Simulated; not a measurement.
# Simulated STM of Fe(100)-(3x1)-N, hollow site

Aim: Tersoff-Hamann images and vacuum spectra of Fe(100)-(3x1)-N, hollow site.

Method: plane-wave DFT, PBE-D3(BJ), built-in PAW, in the first sound run; inputs show where later runs differ.

**1. The starting structure**

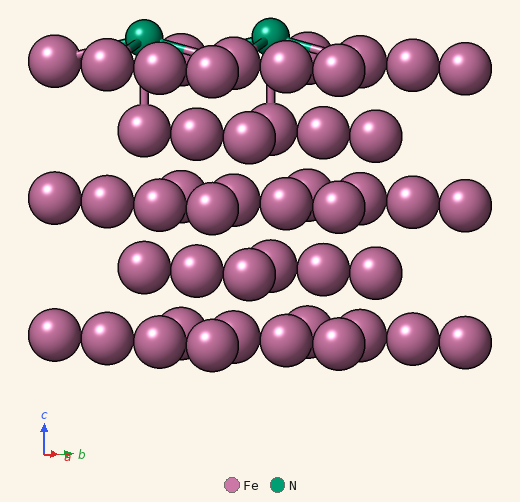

The cell as given, from the side, with the c axis up (iron pink, nitrogen teal). 1×2×1 cells are drawn. Bonds to atoms that aren't drawn are left out. Some periodic images of atoms are drawn too.

The cell holds 16 atoms: 15 Fe and 1 N. Its edges and angles: a = 8.610 Å, b = 2.870 Å, c = 23.240 Å, α = 90.0°, β = 90.0°, γ = 90.0°. Vacuum lies along c.

As a file:

```
Fe N
1.0
     8.61000    0.00000    0.00000
     0.00000    2.87000    0.00000
     0.00000    0.00000   23.24000
Fe N
15 1
Direct
  0.00000 0.00000 0.36575
  0.33333 0.00000 0.36575
  0.66667 0.00000 0.36575
  0.16667 0.50000 0.42750
  0.50000 0.50000 0.42750
  0.83333 0.50000 0.42750
  0.00000 0.00000 0.48924
  0.33333 0.00000 0.48924
  0.66667 0.00000 0.48924
  0.16667 0.50000 0.55099
  0.50000 0.50000 0.55099
  0.83333 0.50000 0.55099
  0.00000 0.00000 0.61274
  0.33333 0.00000 0.61274
  0.66667 0.00000 0.61274
  0.16667 0.50000 0.63425
```

**2. Relaxation**

The structure is relaxed first, because levels and dipoles at a surface follow the positions of the outer atoms.

Contents of input.yaml:

```yaml
crystal:
  lattice:
    - [8.61, 0.0, 0.0]
    - [0.0, 2.87, 0.0]
    - [0.0, 0.0, 23.24]
  atoms:
    - { symbol: Fe, position: [0.0, 0.0, 0.3657487091], spin: 2.5 }
    - { symbol: Fe, position: [0.33333333, 0.0, 0.3657487091], spin: 2.5 }
    - { symbol: Fe, position: [0.66666667, 0.0, 0.3657487091], spin: 2.5 }
    - { symbol: Fe, position: [0.16666667, 0.5, 0.4274956971], spin: 2.5 }
    - { symbol: Fe, position: [0.5, 0.5, 0.4274956971], spin: 2.5 }
    - { symbol: Fe, position: [0.83333333, 0.5, 0.4274956971], spin: 2.5 }
    - { symbol: Fe, position: [0.0, 0.0, 0.489242685], spin: 2.5 }
    - { symbol: Fe, position: [0.33333333, 0.0, 0.489242685], spin: 2.5 }
    - { symbol: Fe, position: [0.66666667, 0.0, 0.489242685], spin: 2.5 }
    - { symbol: Fe, position: [0.16666667, 0.5, 0.550989673], spin: 2.5 }
    - { symbol: Fe, position: [0.5, 0.5, 0.550989673], spin: 2.5 }
    - { symbol: Fe, position: [0.83333333, 0.5, 0.550989673], spin: 2.5 }
    - { symbol: Fe, position: [0.0, 0.0, 0.6127366609], spin: 2.5 }
    - { symbol: Fe, position: [0.33333333, 0.0, 0.6127366609], spin: 2.5 }
    - { symbol: Fe, position: [0.66666667, 0.0, 0.6127366609], spin: 2.5 }
    - { symbol: "N", position: [0.1666666667, 0.5, 0.6342512909] }
magnetization:
  spin_polarized: true
kpoints:
  mp_grid: { grid: [4, 10, 1] }
hamiltonian:
  xc: pbe
  dispersion: d3bj
scf:
  occupations: { method: fermi_dirac, width: 0.1 }
  convergence: { dr2_threshold: 1.0e-08 }
efield:
  axis: 3
  dipole_correction: true
  ramp_position: 0.97
  ramp_width: 0.06
relax:
  f_tol: 0.015
  max_steps: 90
  constraints: [{ sites: [0, 1, 2, 3, 4, 5] }]
output:
  write_potential: true
  write_density: true
  volumetric_format: npy
```

Started as:

```console
> dft run input.yaml --threads 8 --pin off --max-ram 12288MiB --backend cpu --events-out ev --progress --plain --runs-dir out
```

Numbers of over 12 decimals in the logs are rounded to 6 here.

The log of the run:

```text
Engine: dft, aarch64-unknown-linux-gnu
Pseudopotentials: kind: paw
Pseudopotential: Fe, paw, valence charge 16, recommended cutoff 420 eV (normal), Fe.paw
Pseudopotential: N, paw, valence charge 5, recommended cutoff 420 eV (normal), N.paw
Functional definition: PBE
  parameter kappa = 0.804
  parameter beta = 0.066725
  exchange = pbe_x(kappa = kappa, mu = beta*pi^2/3)
  correlation = pbe_c(beta = beta)
Crystal: 16 atoms, lattice volume = 574.277 Å³
Basis set: ecut = 420 eV, 11221 PW (Γ), exchange–correlation on 120×40×320 points (8 copies of the dense FFT grid, shifted against one another)
Bands: 170, of which v1, the nominal top of the filled ones, is band 123 counted from 1 (122 counted from 0)
Symmetry: 4 space group operations
k-points: 18 of 40
Non-local potential: Fe, projectors of the file, l = 0: 3, l = 1: 2, l = 2: 3, l = 3: 1
Non-local potential: N, projectors of the file, l = 0: 2, l = 1: 2, l = 2: 1
PAW form: soft (Blöchl's): semilocal exchange-correlation on the pseudo side does not see the compensation charge
PAW one-centre angular grid: Fe, 590 points (default); XC on 64 Gauss nodes
PAW one-centre angular grid: N, 110 points (default); XC on 64 Gauss nodes
Initial density: superposition of atomic densities (neutral atoms: chi_scale 0, normalization atom)
Starting moments: Σ|m| = 37.5 μB on 15 of 16 sites
Initial wavefunctions: pseudopotential atomic-orbital guess
Functional: x = pbe(κ = 0.804, μ = 0.219515), c = pbe(β = 0.066725)
SCF iter   1: F=—  HF=-67587.589825 eV  |F-HF|=—  |Δ(HF+E_count)|=         —  Δρ=4.68e-2 (↑2.24e-2 ↓4.68e-2)  dr2=4.01e1  dr2_m=3.10e0  M=37.433 μB ∫|m|=37.878 μB  β_m=1.00  ethr=3.10e-3  p=0.000 e·Å  D=1.27e-6 V/Å  ΔV_dip=-0.00 eV  dr2_dipole=9.93e-1  V_vac-E_F(+/−)=7.42/7.42 eV  ⟨swp⟩=8.6  Hψ=29874  notcnv=0  defer=338
Mixer restart at iter 1: flushing history
efield: sawtooth ramp at fractional position 0.9700 (set: `efield.ramp_position`, or a place that a band, a saddle search or an elastic batch's reference lends), width 0.0600; the density the first Hamiltonian is built on has a dipole p = 0.000 e·Å; the dipole correction subtracts the counter field D = 1.27e-6 V/Å, which shifts the + side's vacuum level by -0.00 eV against the − side's; the planar-averaged density in the ramp window peaks in size at 5.5e-6 e/Å³
preconditioner: auto → LDOS  [metal: Δε(μ)=0.006 eV  Ē_g=6.606 eV  σ=0.100 eV  W_gap=0.01  n_scr=116 (ndim 8)  ℏωp=17.3 eV  f_vac=0.601  D(μ)=20.16/eV (n_scr^D=146)]
spin=Collinear: LDOS preconditioning applied to the charge; magnetization (m = ρ↑ − ρ↓) channel mixes plain (no charge-response kernel on spin).
SCF iter   2: F=—  HF=-67582.067979 eV  |F-HF|=—  |Δ(HF+E_count)|=    5.52e0  Δρ=1.56e-2 (↑1.56e-2 ↓1.56e-2)  dr2=9.48e0  dr2_m=3.64e-1  M=38.080 μB ∫|m|=39.223 μB  β_m=0.36  ethr=3.10e-3  p=-0.008 e·Å  D=-2.49e-3 V/Å  ΔV_dip=0.06 eV  dr2_dipole=7.16e-1  V_vac-E_F(+/−)=5.85/5.79 eV  ⟨swp⟩=2.8  Hψ=10621  notcnv=0  defer=561
density mixer auto → msr1: a metal under ldos (density of states about μ 2.70 of a free-electron gas's, 116 screened modes)
SCF iter   3: F=—  HF=-67585.704779 eV  |F-HF|=—  |Δ(HF+E_count)|=    3.64e0  Δρ=9.09e-3 (↑9.09e-3 ↓8.21e-3)  dr2=2.58e0  dr2_m=7.90e-2  M=38.133 μB ∫|m|=39.621 μB  β_m=0.46  ethr=3.10e-3  p=-0.022 e·Å  D=-7.00e-3 V/Å  ΔV_dip=0.16 eV  dr2_dipole=3.10e-1  V_vac-E_F(+/−)=4.82/4.66 eV  ⟨swp⟩=2.2  Hψ=8358  notcnv=0  defer=560
SCF iter   4: F=—  HF=-67588.045953 eV  |F-HF|=—  |Δ(HF+E_count)|=    2.34e0  Δρ=4.76e-3 (↑4.76e-3 ↓4.22e-3)  dr2=6.25e-1  dr2_m=5.41e-2  M=38.381 μB ∫|m|=40.055 μB  β_m=0.63  ethr=1.05e-3  p=-0.041 e·Å  D=-1.29e-2 V/Å  ΔV_dip=0.30 eV  dr2_dipole=7.97e-2  V_vac-E_F(+/−)=4.33/4.03 eV  ⟨swp⟩=2.8  Hψ=9794  notcnv=0  defer=550
SCF iter   5: F=—  HF=-67588.644210 eV  |F-HF|=—  |Δ(HF+E_count)|=   5.98e-1  Δρ=2.64e-3 (↑2.42e-3 ↓2.64e-3)  dr2=2.41e-2  dr2_m=3.04e-2  M=38.631 μB ∫|m|=40.387 μB  β_m=0.81  ethr=2.55e-4  p=-0.058 e·Å  D=-1.82e-2 V/Å  ΔV_dip=0.42 eV  dr2_dipole=1.00e-3  V_vac-E_F(+/−)=4.35/3.93 eV  ⟨swp⟩=2.5  Hψ=10529  notcnv=0  defer=546
SCF iter   6: F=—  HF=-67588.680709 eV  |F-HF|=—  |Δ(HF+E_count)|=         —  Δρ=3.05e-3 (↑3.05e-3 ↓2.39e-3)  dr2=1.32e-2  dr2_m=3.52e-2  M=38.826 μB ∫|m|=40.665 μB  β_m=0.81  ethr=9.83e-6  p=-0.064 e·Å  D=-2.03e-2 V/Å  ΔV_dip=0.47 eV  dr2_dipole=5.80e-5  V_vac-E_F(+/−)=4.33/3.85 eV  ⟨swp⟩=2.8  Hψ=12573  notcnv=0  defer=547
SCF iter   7: F=—  HF=-67588.675640 eV  |F-HF|=—  |Δ(HF+E_count)|=   5.07e-3  Δρ=9.80e-4 (↑9.80e-4 ↓8.68e-4)  dr2=1.43e-2  dr2_m=2.49e-3  M=38.860 μB ∫|m|=40.728 μB  β_m=0.86  ethr=5.38e-6  p=-0.065 e·Å  D=-2.03e-2 V/Å  ΔV_dip=0.47 eV  dr2_dipole=1.36e-4  V_vac-E_F(+/−)=4.30/3.83 eV  ⟨swp⟩=2.7  Hψ=11987  notcnv=0  defer=550
SCF iter   8: F=—  HF=-67588.679701 eV  |F-HF|=—  |Δ(HF+E_count)|=   4.06e-3  Δρ=1.33e-3 (↑1.33e-3 ↓5.65e-4)  dr2=1.49e-2  dr2_m=1.41e-3  M=38.870 μB ∫|m|=40.734 μB  β_m=0.68  ethr=5.38e-6  p=-0.062 e·Å  D=-1.95e-2 V/Å  ΔV_dip=0.45 eV  dr2_dipole=4.67e-4  V_vac-E_F(+/−)=4.32/3.87 eV  ⟨swp⟩=2.5  Hψ=11850  notcnv=0  defer=551
SCF iter   9: F=—  HF=-67588.674733 eV  |F-HF|=—  |Δ(HF+E_count)|=   4.97e-3  Δρ=2.76e-4 (↑2.76e-4 ↓1.41e-4)  dr2=6.41e-4  dr2_m=8.71e-5  M=38.874 μB ∫|m|=40.743 μB  β_m=0.70  ethr=5.38e-6  p=-0.062 e·Å  D=-1.96e-2 V/Å  ΔV_dip=0.46 eV  dr2_dipole=1.52e-7  V_vac-E_F(+/−)=4.33/3.87 eV  ⟨swp⟩=2.4  Hψ=11131  notcnv=0  defer=550
SCF iter  10: F=—  HF=-67588.674869 eV  |F-HF|=—  |Δ(HF+E_count)|=   1.36e-4  Δρ=1.45e-4 (↑1.45e-4 ↓9.54e-5)  dr2=1.97e-4  dr2_m=2.83e-5  M=38.873 μB ∫|m|=40.742 μB  β_m=0.65  ethr=2.62e-7  p=-0.062 e·Å  D=-1.95e-2 V/Å  ΔV_dip=0.45 eV  dr2_dipole=1.53e-5  V_vac-E_F(+/−)=4.33/3.88 eV  ⟨swp⟩=2.8  Hψ=10738  notcnv=0  defer=550
SCF iter  11: F=—  HF=-67588.674864 eV  |F-HF|=—  |Δ(HF+E_count)|=   5.17e-6  Δρ=5.91e-5 (↑5.91e-5 ↓4.73e-5)  dr2=5.11e-5  dr2_m=7.07e-6  M=38.875 μB ∫|m|=40.743 μB  β_m=0.65  ethr=8.02e-8  p=-0.062 e·Å  D=-1.94e-2 V/Å  ΔV_dip=0.45 eV  dr2_dipole=7.16e-6  V_vac-E_F(+/−)=4.33/3.88 eV  ⟨swp⟩=2.2  Hψ=10556  notcnv=0  defer=551
SCF iter  12: F=—  HF=-67588.674862 eV  |F-HF|=—  |Δ(HF+E_count)|=   2.24e-6  Δρ=2.76e-5 (↑2.76e-5 ↓2.39e-5)  dr2=8.77e-6  dr2_m=2.08e-6  M=38.874 μB ∫|m|=40.741 μB  β_m=0.75  ethr=2.08e-8  p=-0.061 e·Å  D=-1.94e-2 V/Å  ΔV_dip=0.45 eV  dr2_dipole=1.35e-6  V_vac-E_F(+/−)=4.33/3.88 eV  ⟨swp⟩=2.2  Hψ=8998  notcnv=0  defer=550
[...]
SCF iter   8: F=—  HF=-67589.184919 eV  |F-HF|=—  |Δ(HF+E_count)|=   5.11e-9  Δρ=6.78e-7 (↑6.78e-7 ↓3.25e-7)  dr2=2.32e-9  dr2_m=9.36e-10  M=38.224 μB ∫|m|=40.068 μB  β_m=0.67  ethr=2.73e-12  p=-0.027 e·Å  D=-8.49e-3 V/Å  ΔV_dip=0.20 eV  dr2_dipole=5.72e-12  V_vac-E_F(+/−)=4.08/3.89 eV  ⟨swp⟩=3.1  Hψ=12588  notcnv=0  defer=573
SCF iter   9: F=-67589.184919 eV  HF=-67589.184919 eV  |F-HF|=1.92e-9  |Δ(HF+E_count)|=   1.02e-9  Δρ=3.64e-7 (↑2.89e-7 ↓3.64e-7)  dr2=2.57e-9  dr2_m=1.12e-10  M=38.224 μB ∫|m|=40.068 μB  ethr=1.00e-12  p=-0.027 e·Å  D=-8.49e-3 V/Å  ΔV_dip=0.20 eV  dr2_dipole=3.22e-11  V_vac-E_F(+/−)=4.08/3.89 eV  ⟨swp⟩=5.8  Hψ=34576  notcnv=0
WARN: dispersion: an atom stands within reach of a switch of its C6 between two reference coordination numbers of its element: through that C6 alone, e_disp changes by 0.025 eV or more while the distances to its neighbours run over a stretch of 0.05 Å that contains this geometry (sites counted from 0 in the run's list of atoms or, in a supercell that it derives, in that cell's: here a list of 16) — site 0 (Fe): coordination number 5.341 (about 4.85 to 5.83 with every neighbour 0.05 Å farther or nearer), switch near 5.393 between the references 1.648 (weight 0.96) and 9.138 (weight 0.04), e_disp changing by some 0.15 eV; [rest of the remark cut]
SCF 18 converged in 9 iterations: F = -67589.184919 eV  dr2 = 2.57e-9
relax step  18: F+E_penalty+E_count = -67589.18491850 eV  Δ(F+E_penalty+E_count) = -1.465e-4 eV  max|allowed force component| = 1.449e-2 eV/Å  Δτ_max = 0.0014 Å  (9 SCF iters, accepted)
NSCF: frozen V_eff on 18 k-points
the band table was solved once a step of the walk had ended and its energy, with any forces and stress, was formed, with the checks that follow a solve (28432 applications of the Hamiltonian). They found nothing against the state; the energy, forces and stress were not computed again (output.eigenvalues in the input reference)
WARN: The output density's exchange-correlation potential varies sharply where the density is thin. Do not read a vacuum level from v_tot or v_xc, or from such a field of the output density. On a cell that repeats whose density bears no net charge and no dipole along the vacuum's axis use v_es (v_loc + v_h of the components); under efield.dipole_correction with no amplitude use v_es + v_field, which holds any externa [...]
dispersion: the relaxed geometry stands within reach of a switch of an atom's C6, across which e_disp changes (each atom's share, over what another start of this relaxation can change, on this fixed cell, each atom moved by 0.025 Å at the most, and none along a coordinate that relax.constraints holds: site 0 (Fe), some 0.03 eV, crossed with nearer neighbours; site 1 (Fe), some 0.03 eV, crossed with nearer neighbours; site 14 (Fe), some 0.15 eV, crossed with nearer neighbours; some 0.20 eV in sum): a start on the other side of the switch can end at another minimum, lower or higher, and the walk did not compare the two: [rest of the remark cut]
SCF converged after 9 iterations
Magnetization: 38.2244 μB (141.6122 up, 103.3878 down)
Absolute magnetization: 40.0696 μB (∫|ρ↑−ρ↓|, with the PAW one-centre terms)
Spin contamination: 0.6901 ħ² per cell (⟨S²⟩ above its minimum at these occupations)
Per-site moments (μB) at R_I (Å): [(2.977469, 1.025266), (2.977469, 1.025266), (2.961278, 1.025266), (2.460927, 1.025266), (2.431561, 1.024028), (2.431561, 1.024028), (2.433861, 0.992450), (2.433861, 0.992450), (2.573617, 1.031574), (1.695242, 0.771880), (2.428169, 1.007889), (2.428169, 1.007889), (2.215562, 0.808659), (2.215562, 0.808659), (2.944676, 1.007889), (-0.064942, 0.771880)]
Free energy (F): -67589.184919 eV
Harris-Foulkes:  -67589.184919 eV  (|F-HF|=1.92e-9)
Internal energy: -67588.657469 eV  (E = F + TS)
E sigma→0 (E₀):  -67588.921194 eV
Entropy (-TS):   -0.527449 eV (-32.966 meV/atom)
Fermi energy:    3.036332 eV
Dipole field:    D = -0.008494 V/Å  (p = -0.026957 e·Å, saw-weighted, corrected)
Work function:   Φ+ = 4.0841 eV   Φ− = 3.8867 eV
Levels:          The Fermi level and band energies are counted from a zero that moves with the ramp; work functions are not
--- Per-component energies (eV) ---
  E_band       = -6957.480023
  E_kinetic    = 5349.369965
  E_local      = -439353.599116  (includes V_loc(G=0)·N_el)
  E_nonlocal   = 3364.012436
  E_hartree    = 215272.873359
  E_xc         = -1807.830096
  E_vxc        = -2325.365235  (∫ρ·V_xc dr)
  E_paw        = -20643.886457  (= ΣΔE_a)
  E_vpaw       = -4537.269138  (= ΣTr[D̂ρ^β])
  E_aug_tail   = 0.012646  (compensation charges beyond the density's cutoff)
  E_efield     = 0.000114  (sawtooth field / dipole correction)
  E_vefield    = -0.387014  (∫n·V_field dr)
  E_ewald      = 170234.676394
  E_disp       = -4.286715  (pairwise vdW)
  E_smearing   = -0.527449  (= −TS)
  E_closure    = -0.000000  (closes the sum)
  Σ components = -67589.184919   (vs F -67589.184919, Δ=0.00e0)
--- Forces (eV/Å), atoms counted from 1 ---
  atom   1  Fe    -0.17679496     0.00000000    -0.61883836
  atom   2  Fe     0.17679496     0.00000000    -0.61883836
  atom   3  Fe    -0.00000000     0.00000000    -0.10328966
  atom   4  Fe     0.00000000     0.00000000     0.48853193
  atom   5  Fe     0.24259376     0.00000000     0.43732884
  atom   6  Fe    -0.24259376     0.00000000     0.43732884
  atom   7  Fe     0.00311787     0.00000000    -0.01245312
  atom   8  Fe    -0.00311787     0.00000000    -0.01245312
  atom   9  Fe     0.00000000     0.00000000     0.00998439
  atom  10  Fe     0.00000000     0.00000000     0.00335508
  atom  11  Fe     0.00154950     0.00000000    -0.00163625
  atom  12  Fe    -0.00154950     0.00000000    -0.00163625
  atom  13  Fe    -0.01449418     0.00000000    -0.00020079
  atom  14  Fe     0.01449418     0.00000000    -0.00020079
  atom  15  Fe    -0.00000000     0.00000000    -0.00952572
  atom  16  N      0.00000000     0.00000000     0.00255700
  max |Σ_I F_I| component: 1.37e-5 eV/Å
--- Band table (eV; the first three rows and the last of 36) ---
  k-point 0 ↑: bands = [... 119 lower, 1.5030, 1.5438, 1.5727, 1.5741, 1.5813, 1.6085, 1.6361, 1.6480, ... 43 higher]
  k-point 1 ↑: bands = [... 119 lower, 1.5200, 1.5454, 1.5917, 1.5987, 1.6069, 1.6730, 1.6830, 1.6884, ... 43 higher]
  k-point 2 ↑: bands = [... 119 lower, 1.5130, 1.6012, 1.6067, 1.6840, 1.7321, 1.7568, 1.7866, 1.7879, ... 43 higher]
  k-point 17 ↓: bands = [... 119 lower, 4.4446, 4.4522, 4.4662, 4.4772, 4.5471, 4.6383, 4.6610, 4.6759, ... 43 higher]
--- Relaxed structure (18 steps of the walk, 11 accepted, 0 SCFs on fresh bases) ---
  F+E_penalty+E_count = -67589.18491850 eV   max|allowed force component| = 1.449e-2 eV/Å
  atoms:
    - { symbol: Fe, position: [1.6666666657894071e-9, 0.0, 0.365749] }
    - { symbol: Fe, position: [0.333333, 0.0, 0.365749] }
    - { symbol: Fe, position: [0.666667, 0.0, 0.365749] }
    - { symbol: Fe, position: [0.166667, 0.5, 0.427496] }
    - { symbol: Fe, position: [0.500000, 0.5, 0.427496] }
    - { symbol: Fe, position: [0.833333, 0.5, 0.427496] }
    - { symbol: Fe, position: [-0.00408531, 0.0, 0.490501] }
    - { symbol: Fe, position: [0.337419, 0.0, 0.490501] }
    - { symbol: Fe, position: [0.666667, 0.0, 0.490893] }
    - { symbol: Fe, position: [0.166667, 0.5, 0.544381] }
    - { symbol: Fe, position: [0.498965, 0.5, 0.553395] }
    - { symbol: Fe, position: [0.834368, 0.5, 0.553395] }
    - { symbol: Fe, position: [0.015491, 0.0, 0.612013] }
    - { symbol: Fe, position: [0.317842, 0.0, 0.612013] }
    - { symbol: Fe, position: [0.666667, 0.0, 0.611539] }
    - { symbol: N, position: [0.166667, 0.5, 0.624898] }
```

Wall time 24 min (8 threads of Arm Neoverse V2, shared host); peak memory 5 GiB; 3.1 h of CPU time.

The steps of the relaxation:

```
step  energy less that of the first step (eV)  largest force component (eV/Å)
   1                                   0.0000                          5.6645
   2                                  -0.0538                          1.4910
   3                                  -0.2134                          1.3125
   4                                  -0.4432                          1.8967
   5                                  -0.4279                          6.2625
   6                                  -0.4880                          0.6803
   7                                  -0.5024                          0.3614
   8                                  -0.3475                          0.4057
   9                                  -0.3773                          2.0796
  10                                  -0.5081                          0.2337
  11                                  -0.3973                          4.4953
  12                                  -0.5092                          0.1792
  13                                  -0.3892                          3.8880
  14                                  -0.5097                          0.1252
  15                                  -0.5025                          1.6623
  16                                  -0.5099                          0.0887
  17                                  -0.5099                          0.1325
  18                                  -0.5101                          0.0145
```

Relaxation steps 5, 8, 9, 11, 13, 15, 17 were tried and not accepted.

Forces are held to the 4 operations that the run works with; a distortion that breaks them can't arise in this run.

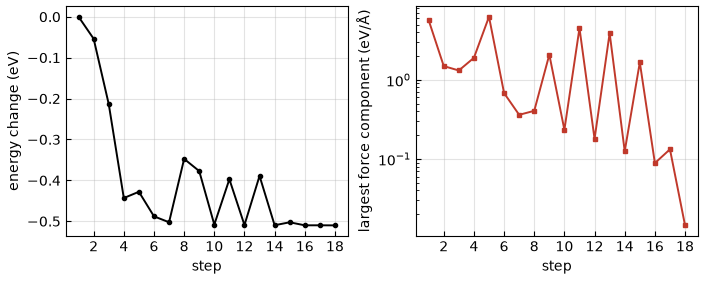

Energy and largest force along the relaxation.

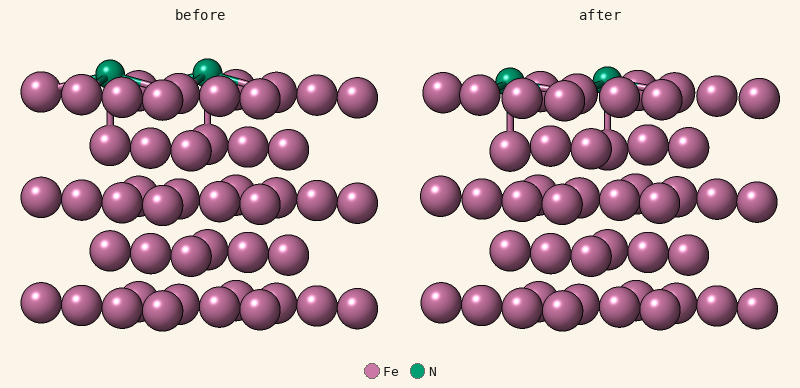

The structure before and after the relaxation, drawn at the same scale. Bonds to atoms that aren't drawn are left out.

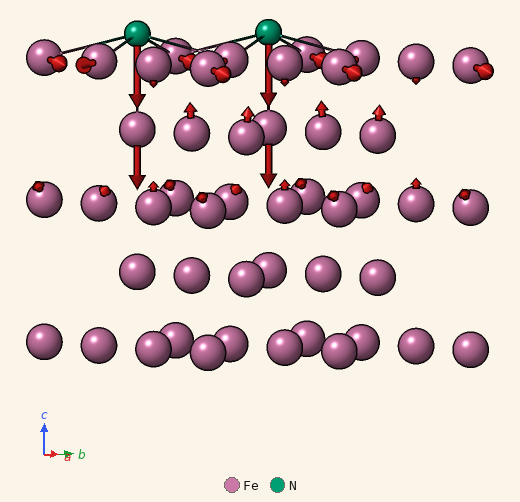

Displacements in the relaxation, exaggerated; the longest in the cell stands for 0.22 Å. Bonds to atoms that aren't drawn are left out. 1×2×1 cells are drawn. Some periodic images of atoms are drawn too.

The atoms that moved most (Å):

```
atom      dx     dy      dz  length
 N16   0.000  0.000  -0.217   0.217
Fe10   0.000  0.000  -0.154   0.154
Fe13   0.133  0.000  -0.017   0.134
Fe14  -0.133  0.000  -0.017   0.134
Fe12   0.009  0.000   0.056   0.057
Fe11  -0.009  0.000   0.056   0.057
 Fe8   0.035  0.000   0.029   0.046
 Fe7  -0.035  0.000   0.029   0.046
```

The relaxed structure:

```cif
data_structure
_symmetry_space_group_name_H-M 'P 1'
_symmetry_Int_Tables_number 1
_cell_length_a 8.6100
_cell_length_b 2.8700
_cell_length_c 23.2400
_cell_angle_alpha 90.000
_cell_angle_beta 90.000
_cell_angle_gamma 90.000
_cell_volume 574.28
loop_
_atom_site_label
_atom_site_type_symbol
_atom_site_fract_x
_atom_site_fract_y
_atom_site_fract_z
_atom_site_occupancy
Fe1 Fe 0.00000 0.00000 0.36575 1
Fe2 Fe 0.33333 0.00000 0.36575 1
Fe3 Fe 0.66667 0.00000 0.36575 1
Fe4 Fe 0.16667 0.50000 0.42750 1
Fe5 Fe 0.50000 0.50000 0.42750 1
Fe6 Fe 0.83333 0.50000 0.42750 1
Fe7 Fe 0.99591 0.00000 0.49050 1
Fe8 Fe 0.33742 0.00000 0.49050 1
Fe9 Fe 0.66667 0.00000 0.49089 1
Fe10 Fe 0.16667 0.50000 0.54438 1
Fe11 Fe 0.49897 0.50000 0.55339 1
Fe12 Fe 0.83437 0.50000 0.55339 1
Fe13 Fe 0.01549 0.00000 0.61201 1
Fe14 Fe 0.31784 0.00000 0.61201 1
Fe15 Fe 0.66667 0.00000 0.61154 1
N16 N 0.16667 0.50000 0.62490 1
```

Numbers from this step:

```
energy at zero smearing        : -67588.9212 eV
total moment                   : 38.22 μB
work function, upper face      : 4.084 eV
work function, lower face      : 3.887 eV
dipole along the normal        : -0.02696 e·Å
step between the vacuum levels : 0.1974 eV
```

(Continued in part 2 of 4.)

[Logs are printed without paths, hosts, clocks, repeated set-up lines and the standing remarks that a program may print on its own settings, such as how far it seeks lower states.]

[Hosts, paths, dates, database ids (printed as entryN), source tags and the programs' standing remarks are cut or masked in the printed files.]
